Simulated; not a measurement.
**Run report: ZrRh3, single-point calculation**

The run: single-point calculation of ZrRh3 (Pm-3m, 4 atoms in the cell). Method and program: DFT, PBEsol, plane waves, PAW, no spin polarisation.

The structure was built on a prototype by a generator; it need not be a known phase. Figures and captions count atoms from 1; the log counts them from 0 in places.

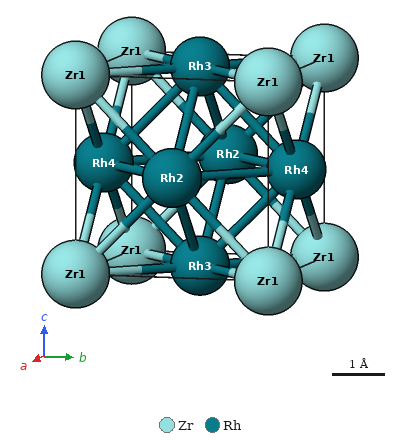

**Figure 1.** The input geometry (ball-and-stick view of the cell of the calculation, seen slightly off an axis; atoms are numbered from 1 in the order of the input). Near neighbours in the crystal (not all of them lie inside the picture): Zr has 12 Rh at 2.77 Å; Rh has 8 Rh at 2.77 Å and 4 Zr at 2.77 Å.

Input
```yaml
crystal:
  lattice:
    - [3.9200024295, 0.0, 0.0]
    - [0.0, 3.9200024295, 0.0]
    - [0.0, 0.0, 3.9200024295]
  atoms:
    - { symbol: Zr, position: [0.0, 0.0, 0.0] }
    - { symbol: Rh, position: [0.0, 0.5, 0.5] }
    - { symbol: Rh, position: [0.5, 0.5, 0.0] }
    - { symbol: Rh, position: [0.5, 0.0, 0.5] }
basis:
  ecutwfc: 420
  ecutrho_ratio: 4
kpoints:
  mp_grid: { grid: [7, 7, 7] }
hamiltonian:
  xc: pbesol
scf:
  occupations: { method: gaussian, width: 0.05 }
output:
  forces: true
  stress: true
```

Run on 4 threads of Intel Xeon @ 2.70GHz, 189 GiB of memory available, shared host.

Run as:
```bash
dft run input.yaml --threads 4 --pin off --max-ram 9216MiB --backend cpu --events-out ev --progress --plain --runs-dir out
```

Output
```
Engine: dft, x86_64-unknown-linux-gnu
Pseudopotentials: kind: paw
Pseudopotential: Zr, paw, valence charge 12, recommended cutoff 420 eV (normal), Zr.paw
Pseudopotential: Rh, paw, valence charge 17, recommended cutoff 420 eV (normal), Rh.paw
Functional definition: PBEsol
  exchange = pbesol_x
  correlation = pbesol_c
Crystal: 4 atoms, lattice volume = 60.236 Å³
Basis set: ecut = 420 eV, 1189 PW (Γ), exchange–correlation on 54×54×54 points (8 copies of the dense FFT grid, shifted against one another)
Bands: 38, of which v1, the nominal top of the filled ones, is band 32 counted from 1 (31 counted from 0)
Symmetry: 48 space group operations
Space group: Pm-3m (ITA 221), of the structure as read, at distance tolerance 3.9e-5 Å
k-points: 20 of 343
Non-local potential: Zr, projectors of the file, l = 0: 3, l = 1: 2, l = 2: 2, l = 3: 2
Non-local potential: Rh, projectors of the file, l = 0: 3, l = 1: 2, l = 2: 2, l = 3: 1
PAW form: soft (Blöchl's): semilocal exchange-correlation on the pseudo side does not see the compensation charge
PAW frozen core: Zr, regenerated for the run's functional, and the local potential with it (the file was generated under x = pbe(κ = 0.804, μ = 0.2195149727645171), c = pbe(β = 0.06672455060314922))
PAW frozen core: Rh, regenerated for the run's functional, and the local potential with it (the file was generated under x = pbe(κ = 0.804, μ = 0.2195149727645171), c = pbe(β = 0.06672455060314922))
PAW one-centre angular grid: Zr, 590 points (default); XC on 64 Gauss nodes
PAW one-centre angular grid: Rh, 590 points (default); XC on 64 Gauss nodes
Initial density: superposition of atomic densities (neutral atoms: chi_scale 0, normalization atom), corrected by the library's trained network
Initial wavefunctions: pseudopotential atomic-orbital guess
Functional: x = pbesol(κ = 0.804, μ = 0.12345679012345678), c = pbesol(β = 0.046)
SCF iter   1: F=—  HF=-23147.673979 eV  |F-HF|=—  |Δ(HF+E_count)|=         —  Δρ=1.18e-2  dr2=7.91e-2  ethr=1.77e-3  ⟨swp⟩=5.7  Hψ=2478  notcnv=0
preconditioner: auto → Resta (q_TF=auto, 2.749 Å⁻¹)  ε∞=11.4  [insulator: Δε(μ)=0.060 eV  Ē_g=9.034 eV  σ=0.050 eV  W_gap=0.60  n_scr=18 (ndim 8)  ℏωp=29.1 eV  f_vac=0.000  D(μ)=3.08/eV (n_scr^D=26)  ε∞_Penn≈11.4]
SCF iter   2: F=—  HF=-23147.662645 eV  |F-HF|=—  |Δ(HF+E_count)|=   1.13e-2  Δρ=4.91e-3  dr2=1.25e-2  ethr=1.26e-4  ⟨swp⟩=2.1  Hψ=1061  notcnv=0  defer=26
SCF iter   3: F=—  HF=-23147.660168 eV  |F-HF|=—  |Δ(HF+E_count)|=   2.48e-3  Δρ=8.89e-4  dr2=1.91e-4  ethr=1.98e-5  ⟨swp⟩=2.0  Hψ=957  notcnv=0  defer=8
automatic band count: iteration 3 solves 37 bands in place of 38: the levels show a gap, and the empty bands left out lie too high to hold charge; the band table lists the bands solved (type scf.n_extra_bands for more)
SCF iter   4: F=—  HF=-23147.660135 eV  |F-HF|=—  |Δ(HF+E_count)|=   3.29e-5  Δρ=1.85e-4  dr2=3.11e-5  ethr=3.03e-7  ⟨swp⟩=2.7  Hψ=1274  notcnv=0  defer=8
SCF iter   5: F=—  HF=-23147.660140 eV  |F-HF|=—  |Δ(HF+E_count)|=   4.27e-6  Δρ=3.78e-5  dr2=5.42e-7  ethr=4.94e-8  ⟨swp⟩=1.8  Hψ=796  notcnv=0  defer=8
SCF iter   6: F=-23147.660140 eV  HF=-23147.660140 eV  |F-HF|=7.61e-9  |Δ(HF+E_count)|=   7.39e-8  Δρ=7.38e-6  dr2=2.48e-8  ethr=1.59e-10  ⟨swp⟩=4.0  Hψ=2601  notcnv=0
SCF 1 converged in 6 iterations: F = -23147.660140 eV  dr2 = 2.48e-8
  greatest PAW one-centre occupation: 1.000 electrons in one spin orbital (limit 2), on the Rh atom at site 2 (counted from 0), in its partial waves of l = 0
```

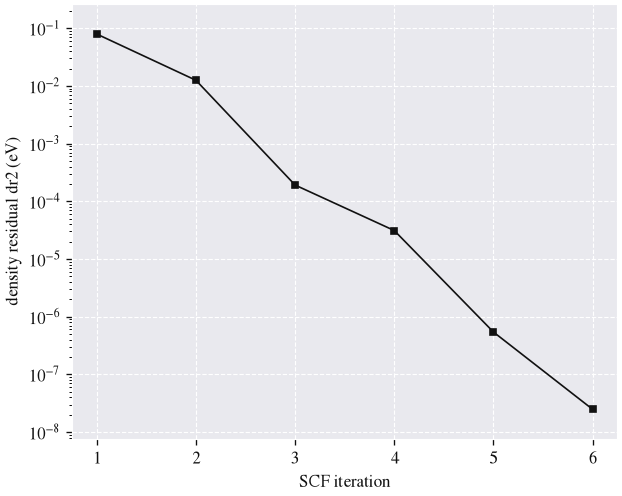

**Figure 2.** Convergence of the self-consistent field: density residual dr2 against the SCF iteration. The residual falls at every step.

```
SCF converged after 6 iterations
Free energy (F): -23147.660140 eV
Harris-Foulkes:  -23147.660140 eV  (|F-HF|=7.61e-9)
Internal energy: -23147.656608 eV  (E = F + TS)
E sigma→0 (E₀):  -23147.658374 eV
Entropy (-TS):   -0.003532 eV (-0.883 meV/atom)
Fermi energy:    20.293883 eV
--- Per-component energies (eV) ---
  E_band       = -353.499644
  E_kinetic    = 2059.146736
  E_local      = -5618.964923  (includes V_loc(G=0)·N_el)
  E_nonlocal   = 1151.603252
  E_hartree    = 1990.538697
  E_xc         = -824.927195
  E_vxc        = -1027.709131  (∫ρ·V_xc dr)
  E_paw        = -13472.700041  (= ΣΔE_a)
  E_vpaw       = -898.653660  (= ΣTr[D̂ρ^β])
  E_aug_tail   = 0.002542  (compensation charges beyond the density's cutoff)
  E_ewald      = -8433.349995
  E_core_change = 0.994320  (= ΣΔE_core)
  E_smearing   = -0.003532  (= −TS)
  E_closure    = -0.000000  (closes the sum)
  Σ components = -23147.660140   (vs F -23147.660140, Δ=0.00e0)
--- Forces (eV/Å), atoms counted from 1 ---
  atom   1  Zr    -0.00000000     0.00000000    -0.00000000
  atom   2  Rh     0.00000000     0.00000000     0.00000000
  atom   3  Rh     0.00000000     0.00000000     0.00000000
  atom   4  Rh     0.00000000    -0.00000000    -0.00000000
  max |Σ_I F_I| component: 1.91e-28 eV/Å
--- Stress (GPa, compression-positive) ---
       -2.818993       0.000000      -0.000000
        0.000000      -2.818993       0.000000
       -0.000000       0.000000      -2.818993
  P = ⅓ Tr σ = -2.8190 GPa (-28.190 kbar)
```

Results in brief

| quantity | value |
| --- | --- |
| outcome | converged |
| space group (tolerance 0.01 Å) | Pm-3m (221) |
| electrons treated | 63 |
| free energy | −23147.6601 eV |
| Fermi energy | 20.294 eV |
| pressure | −2.82 GPa |
| largest force (length of the vector) | under 0.001 eV/Å |
| wall time | 0.98 s (CPU time 2.5 s) |
| peak memory | 0.39 GiB |

Notes

Settings chosen away from the usual ones: kpoints.mp_grid.grid = [7, 7, 7]. These settings are looser than, or depart from, a standard set-up, so the numbers are not reference values for this system.
